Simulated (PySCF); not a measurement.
**Geometry relaxation of CHF$_{3}$OSi**

- system: CHF$_{3}$OSi, SMILES [CH]O[Si](F)(F)F
- method: PBE0-D3(BJ)/def2-SVP geometry optimisation, gas phase (PySCF 2.14.0)

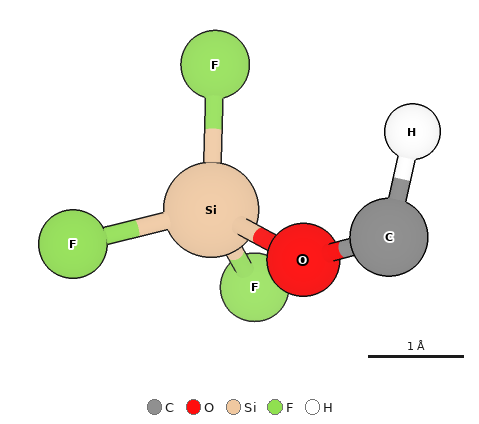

Fig. 1: The input geometry (ball-and-stick view, seen at a tilt). Bond lengths as drawn: C–H 1.14 Å, C–O 1.29 Å, F–Si 1.57 Å and O–Si 1.62 Å.

**The input**
```
{"job": {"xc": "PBE0", "basis": "def2-SVP", "d3": "d3bj", "grid": 2, "kind": "geom", "shake": 0.01}, "charge": 0, "multiplicity": 1}
C      1.841421     0.683436     0.397087
O      0.798903    -0.078550     0.447242
Si    -0.709215    -0.431585    -0.042757
F     -0.577280    -1.848068    -0.700198
F     -1.387300     0.533283    -1.078736
F     -1.579815    -0.450773     1.258597
H      1.643904     1.558254    -0.304083
```

The first line tells a small driver script what to run in PySCF; the rest is the geometry in Å.

Launch command:
```bash
OMP_NUM_THREADS=1 python <driver script> task.json out
```

**Output**
```
step   0  E = -702.09646127  max force = 0.021786
step   1  E = -702.10074544  max force = 0.004519
step   2  E = -702.10118545  max force = 0.005103
step   3  E = -702.10184719  max force = 0.009642
step   4  E = -702.10204193  max force = 0.004499
step   5  E = -702.10212752  max force = 0.001024
step   6  E = -702.10213887  max force = 0.000499
step   7  E = -702.10214340  max force = 0.000411
optimisation converged
```

**Trajectory as extended XYZ (Å, eV, eV/Å), 8 frames, from step=0 to step=7**
```
7
Properties=species:S:1:pos:R:3:forces:R:3 step=0 energy=-19105.01783
C     1.8414    0.6834    0.3971    1.1203   0.5432   0.1705
O     0.7989   -0.0785    0.4472    0.2013   0.1942   0.0384
Si   -0.7092   -0.4316   -0.0428   -0.0376  -0.1951  -0.0106
F    -0.5773   -1.8481   -0.7002   -0.1226  -0.8171  -0.3194
F    -1.3873    0.5333   -1.0787   -0.1628   0.6767  -0.5457
F    -1.5798   -0.4508    1.2586   -0.5791  -0.1060   0.6656
H     1.6439    1.5582   -0.3041   -0.4195  -0.2958   0.0011
7
Properties=species:S:1:pos:R:3:forces:R:3 step=1 energy=-19105.13441
C     1.8553    0.7357    0.3820   -0.1600   0.1422  -0.1457
O     0.8404   -0.0936    0.4857    0.1039  -0.2324   0.2002
Si   -0.6886   -0.4552   -0.0262    0.1516   0.1790  -0.0262
F    -0.6470   -1.8900   -0.6953   -0.0120  -0.0241  -0.0875
F    -1.2122    0.6298   -1.0649   -0.0448  -0.0658   0.0088
F    -1.6331   -0.4973    1.2443   -0.0383   0.0554   0.0216
H     1.5160    1.5365   -0.3483   -0.0005  -0.0543   0.0288
7
Properties=species:S:1:pos:R:3:forces:R:3 step=2 energy=-19105.14638
C     1.8432    0.7490    0.3757   -0.0899   0.1624  -0.1409
O     0.8530   -0.1051    0.5032    0.1130  -0.2624   0.2301
Si   -0.6735   -0.4559   -0.0193   -0.0407   0.0893  -0.0723
F    -0.6415   -1.8847   -0.7041    0.0010  -0.0122  -0.0290
F    -1.1932    0.6310   -1.0570   -0.0052  -0.0116  -0.0053
F    -1.6289   -0.4901    1.2441   -0.0066   0.0181   0.0177
H     1.4717    1.5219   -0.3654    0.0285   0.0164  -0.0004
7
Properties=species:S:1:pos:R:3:forces:R:3 step=3 energy=-19105.16439
C     1.7792    0.8008    0.3326    0.2694   0.0885   0.0545
O     0.9045   -0.1552    0.5650    0.1826   0.0397   0.0529
Si   -0.6214   -0.4650    0.0071   -0.4958  -0.1569  -0.1644
F    -0.6234   -1.8744   -0.7238    0.0078   0.0168   0.1188
F    -1.1054    0.6402   -1.0273    0.0896   0.0906  -0.0108
F    -1.6064   -0.4690    1.2506    0.0416  -0.0854  -0.0129
H     1.3038    1.4886   -0.4270   -0.0953   0.0067  -0.0380
7
Properties=species:S:1:pos:R:3:forces:R:3 step=4 energy=-19105.16969
C     1.7910    0.7997    0.3279    0.0119   0.0664  -0.0388
O     0.9063   -0.1503    0.5551    0.1127  -0.0682   0.0819
Si   -0.6274   -0.4653    0.0041   -0.2313  -0.0615  -0.0765
F    -0.6281   -1.8804   -0.7132    0.0005   0.0120   0.0660
F    -1.1025    0.6440   -1.0308    0.0514   0.0409   0.0035
F    -1.6061   -0.4747    1.2518    0.0233  -0.0475  -0.0139
H     1.2977    1.4930   -0.4176    0.0314   0.0579  -0.0222
7
Properties=species:S:1:pos:R:3:forces:R:3 step=5 energy=-19105.17202
C     1.7897    0.8066    0.3168   -0.0415  -0.0030  -0.0078
O     0.9119   -0.1509    0.5511    0.0527  -0.0039   0.0084
Si   -0.6293   -0.4693    0.0056   -0.0322   0.0062  -0.0154
F    -0.6322   -1.8877   -0.7031   -0.0029  -0.0005   0.0191
F    -1.0928    0.6466   -1.0278    0.0101   0.0067   0.0064
F    -1.6050   -0.4841    1.2550    0.0068  -0.0142  -0.0061
H     1.2887    1.5047   -0.4203    0.0071   0.0087  -0.0046
7
Properties=species:S:1:pos:R:3:forces:R:3 step=6 energy=-19105.17233
C     1.7818    0.8164    0.3056   -0.0257  -0.0108   0.0011
O     0.9214   -0.1542    0.5520    0.0026   0.0094  -0.0198
Si   -0.6240   -0.4717    0.0090    0.0198   0.0038   0.0109
F    -0.6319   -1.8908   -0.6976   -0.0028  -0.0028   0.0007
F    -1.0805    0.6489   -1.0225   -0.0048  -0.0066   0.0069
F    -1.5987   -0.4875    1.2588   -0.0009  -0.0003  -0.0005
H     1.2628    1.5050   -0.4281    0.0118   0.0073   0.0006
7
Properties=species:S:1:pos:R:3:forces:R:3 step=7 energy=-19105.17245
C     1.7826    0.8175    0.3032   -0.0045  -0.0056   0.0086
O     0.9217   -0.1527    0.5474   -0.0035   0.0072  -0.0212
Si   -0.6245   -0.4728    0.0094    0.0185   0.0061   0.0093
F    -0.6330   -1.8933   -0.6946    0.0006  -0.0025  -0.0028
F    -1.0856    0.6459   -1.0219   -0.0057  -0.0055   0.0035
F    -1.5962   -0.4891    1.2615    0.0000   0.0027   0.0040
H     1.2658    1.5105   -0.4278   -0.0053  -0.0024  -0.0016
```

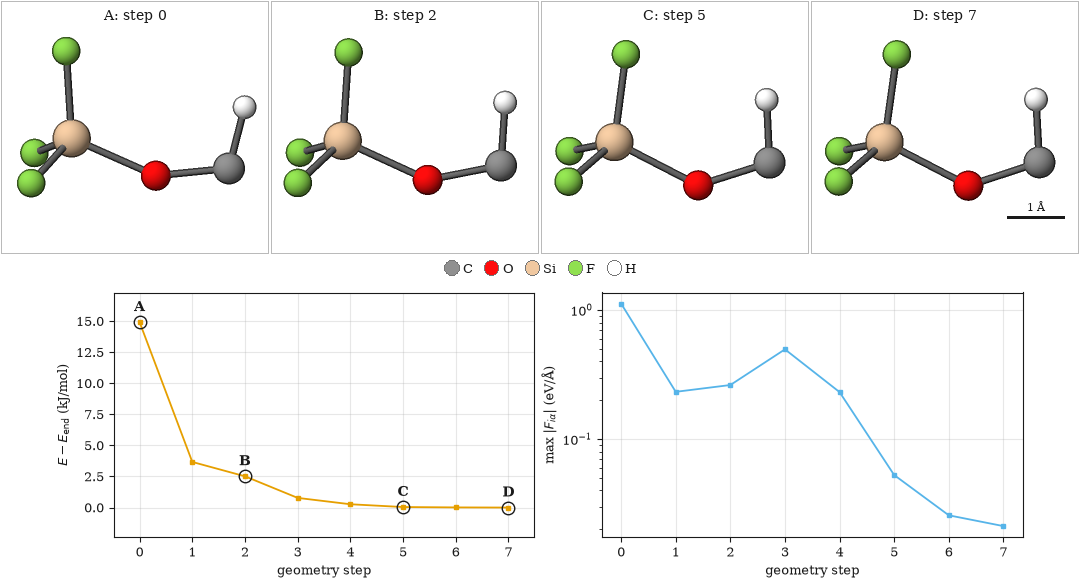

Fig. 2: Frames of the relaxation (ball-and-stick view, seen at a tilt) above the curves, on which the letters mark them (steps are counted from 0).

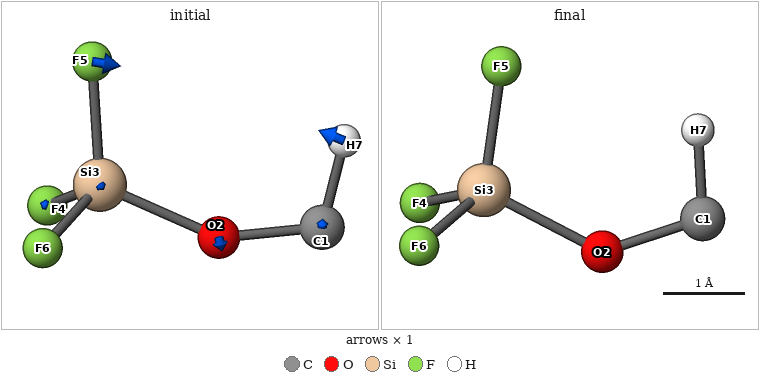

Fig. 3: Before (left) and after (right) the relaxation, at one scale (ball-and-stick view, seen at a tilt). The blue arrows give the displacements, at true length. Over 7 geometry steps the energy falls by 14.9 kJ/mol. Largest force component: 1.1 eV/Å at the start, 0.021 eV/Å at the end. The atom that moves furthest after the best rigid fit is F5 (0.37 Å). By element the largest moves are F 0.37 Å, H 0.35 Å, O 0.19 Å, C 0.11 Å, Si 0.09 Å. Among the contacts that change: O2–Si3 1.625 → 1.668 Å, C1–O2 1.292 → 1.320 Å, Si3–F4 1.567 → 1.585 Å, C1–H7 1.138 → 1.132 Å. Among the angles that change: C1–O2–Si3 149.9° → 133.3°, O2–Si3–F5 117.8° → 110.1°, O2–Si3–F4 104.2° → 108.7°. (Atoms are counted from 1 in the order of the input.)

**Summary**

```tsv
quantity	value
outcome	converged
total energy	−702.102143 hartree
dipole moment	1.91 D
point group	Cs
hardware	1 CPU thread, shared host
wall time	30 s
peak memory	0.47 GiB
```

Hardware: one thread of Arm Neoverse V1. The machine was shared with other jobs.
